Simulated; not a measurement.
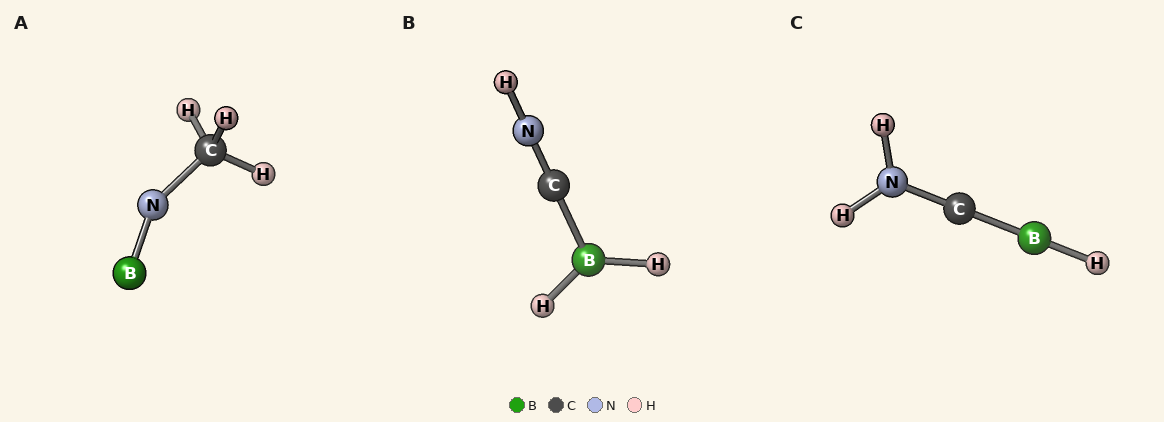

3 stationary structures of one formula. State: charge +1, singlet. Geometries: PBE-D4/def2-SVP. Electronic energies: PBE-D4/def2-SVP, without zero-point energy. No frequency run is at hand to confirm each as a minimum.

### Rank them by energy, lowest first.

B is lowest (C2v); C lies 23.8 kcal/mol above it, A lies 81.7 kcal/mol above it.

Run times: 3 timed runs behind this (inputs of 6 atoms) took 3.9 to 12 s of wall time each, on 2 threads of AMD EPYC 7B13 or Intel Xeon Platinum 8581C. The hosts were shared, and the program was a development build.
